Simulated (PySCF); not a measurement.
## NMR shielding calculation of C₁₁H₁₄SSi

The run: NMR shielding calculation of C₁₁H₁₄SSi. Method and program: GIAO wB97X-D/6-31G* NMR shielding, non-relativistic, gas phase (PySCF 2.14.0).

The geometry comes from this level: GFN1-xTB. Figures and captions count atoms from 1; the log counts them from 0 in places.

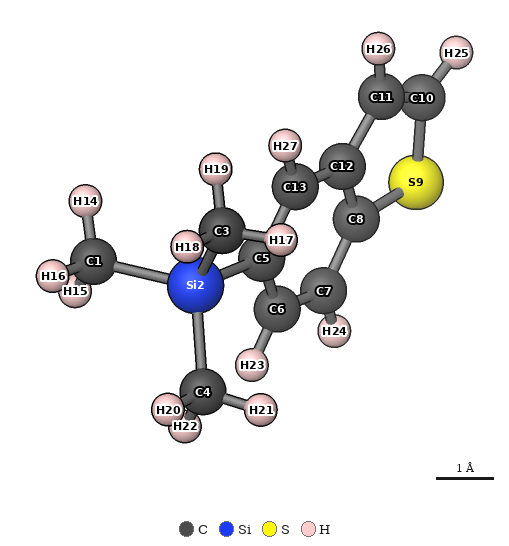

The structure (ball-and-stick view, seen at a tilt; atoms are numbered from 1 in the order of the input). Bond lengths as drawn: C–C 1.35 to 1.43 Å, C–H 1.08 to 1.10 Å, C–S 1.73 Å and C–Si 1.90 to 1.91 Å.

## Summary

```csv
quantity,value
outcome,converged
total energy,−1115.123107 hartree
HOMO,−7.79 eV
LUMO,1.26 eV
dipole moment,0.86 D
"isotropic shielding, C",56.8 to 196.7 ppm
"isotropic shielding, Si",415.1 ppm
"isotropic shielding, S",394.7 ppm
"isotropic shielding, H",24.3 to 32.1 ppm
hardware,"1 CPU thread, shared host"
wall time,72 s
peak memory,1.2 GiB
```

## Input
```
{"job": {"xc": "wB97X-D", "basis": "6-31G*", "kind": "nmr", "pop": false}, "charge": 0, "multiplicity": 1}
C     -2.345675     0.112487    -1.939795
Si    -1.821209     0.246633    -0.103025
C     -2.016276     2.057674     0.481809
C     -2.938986    -0.891717     0.952778
C     -0.004162    -0.296158     0.073032
C      0.340674    -1.656692     0.267202
C      1.648365    -2.088889     0.369414
C      2.670694    -1.149458     0.275142
S      4.378324    -1.431904     0.370787
C      4.689234     0.257244     0.149260
C      3.572786     1.004418     0.010265
C      2.376611     0.215231     0.079070
C      1.043661     0.624644    -0.019442
H     -1.742224     0.744578    -2.600723
H     -2.254344    -0.906695    -2.331687
H     -3.387816     0.408609    -2.104972
H     -1.687585     2.209957     1.515939
H     -3.058778     2.394378     0.443338
H     -1.448958     2.772499    -0.124244
H     -3.991104    -0.585815     0.921474
H     -2.658517    -0.902876     2.011874
H     -2.921728    -1.936765     0.624507
H     -0.451113    -2.396709     0.341463
H      1.874909    -3.138191     0.520793
H      5.710249     0.604533     0.134267
H      3.568353     2.075318    -0.137159
H      0.834722     1.680088    -0.169203
```

The first line tells a small driver script what to run in PySCF; the rest is the geometry in Å.

Launched with:
```bash
OMP_NUM_THREADS=1 python <driver script> task.json out
```

## Log
```
coarse grid: 23880 points
cycle   1  E = -1115.1905504916  dE =  2.452e+00  |g| = 4.579e-01  |ddm| = 5.105e+00
cycle   2  E = -1115.2284977882  dE = -3.795e-02  |g| = 3.176e-01  |ddm| = 8.483e-01
cycle   3  E = -1115.2535504948  dE = -2.505e-02  |g| = 6.677e-02  |ddm| = 3.428e-01
cycle   4  E = -1115.2546207242  dE = -1.070e-03  |g| = 3.684e-02  |ddm| = 1.196e-01
cycle   5  E = -1115.2549894708  dE = -3.687e-04  |g| = 4.367e-03  |ddm| = 4.479e-02
cycle   6  E = -1115.2549960639  dE = -6.593e-06  |g| = 1.931e-03  |ddm| = 8.914e-03
final grid: 222168 points
cycle   7  E = -1115.1230877860  dE = -2.087e-04  |g| = 7.971e-03  |ddm| = 6.661e-02
cycle   8  E = -1115.1230956927  dE = -7.907e-06  |g| = 6.661e-03  |ddm| = 1.546e-02
cycle   9  E = -1115.1231071497  dE = -1.146e-05  |g| = 9.674e-04  |ddm| = 7.671e-03
cycle  10  E = -1115.1231073496  dE = -1.999e-07  |g| = 6.448e-04  |ddm| = 1.692e-03
cycle  11  E = -1115.1231074651  dE = -1.155e-07  |g| = 7.541e-05  |ddm| = 7.621e-04
cycle  12  E = -1115.1231074677  dE = -2.589e-09  |g| = 3.788e-05  |ddm| = 1.576e-04
cycle  13  E = -1115.1231074685  dE = -7.635e-10  |g| = 1.349e-05  |ddm| = 7.773e-05
```

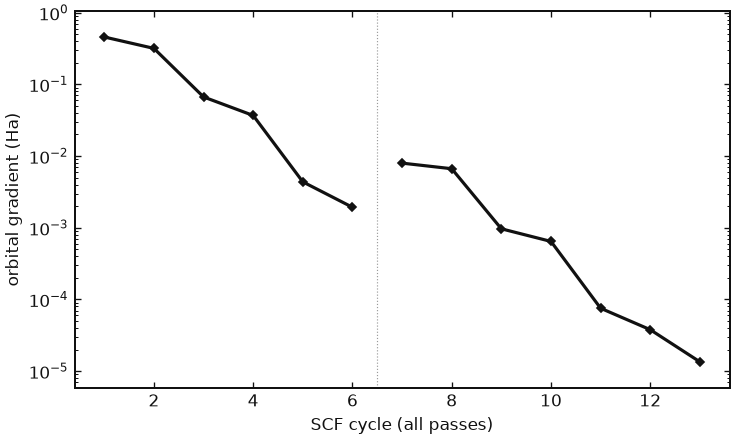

Convergence of the self-consistent field: orbital gradient against the SCF cycle. The dotted line marks the change from a coarse to the final integration grid. The first 6 cycles use a coarse grid, the final grid takes over at cycle 7, and the field converges after 13 cycles in all.

```
converged SCF energy = -1115.1231074685

GIAO shielding tensors (ppm)
atom      isotropic    diamagn.    paramagn.     s11        s22        s33       span
  0 C      193.502     250.728     -57.225    189.839    190.739    199.929     10.091
  1 Si     415.130     884.507    -469.377    393.077    418.840    433.473     40.396
  2 C      196.737     251.456     -54.719    192.594    196.198    201.419      8.825
  3 C      196.533     250.344     -53.811    192.404    195.936    201.258      8.854
  4 C       65.556     260.925    -195.369    -14.236     14.918    195.984    210.220
  5 C       70.408     262.284    -191.877    -30.844     60.179    181.888    212.731
  6 C       78.541     261.582    -183.040    -12.910     67.096    181.438    194.348
  7 C       56.769     263.590    -206.820     -6.658     20.283    156.684    163.343
  8 S      394.705    1060.810    -666.105    268.853    408.470    506.793    237.940
  9 C       71.177     264.538    -193.361    -13.464     72.580    154.414    167.879
 10 C       77.573     262.748    -185.174     -0.225     79.067    153.878    154.103
 11 C       63.500     250.409    -186.909    -12.592     35.167    167.924    180.516
 12 C       69.258     266.385    -197.127    -27.347     57.956    177.166    204.514
 13 H       32.088      32.123      -0.035     27.446     30.586     38.232     10.786
 14 H       32.062      31.616       0.446     27.401     30.482     38.301     10.900
 15 H       32.052      29.541       2.511     28.000     28.930     39.226     11.225
 16 H       31.985      32.205      -0.221     28.455     29.338     38.161      9.706
 17 H       31.956      29.806       2.149     27.081     29.777     39.010     11.929
 18 H       31.634      32.652      -1.018     26.842     29.756     38.304     11.462
 19 H       31.971      29.243       2.727     27.159     29.751     39.003     11.844
 20 H       32.017      31.521       0.496     28.384     29.414     38.254      9.870
 21 H       31.670      31.447       0.223     26.902     29.756     38.352     11.450
 22 H       24.677      34.619      -9.941     18.720     24.045     31.267     12.546
 23 H       24.586      29.440      -4.855     18.819     25.395     29.543     10.723
 24 H       25.349      25.521      -0.172     21.405     26.420     28.222      6.817
 25 H       25.158      31.645      -6.487     20.605     26.111     28.758      8.153
 26 H       24.268      37.373     -13.105     17.633     23.321     31.850     14.218
```

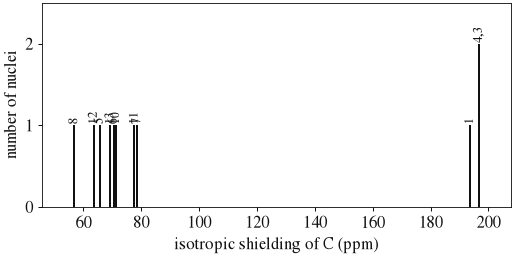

Isotropic shieldings of the carbon nuclei in this fixed geometry, labelled by atom number; shielding grows to the right, so chemical shift grows to the left. The least shielded is C8 (56.8 ppm), the most shielded C3 (196.7 ppm).

Hardware: one thread of Arm Neoverse V2. The machine was shared with other jobs.
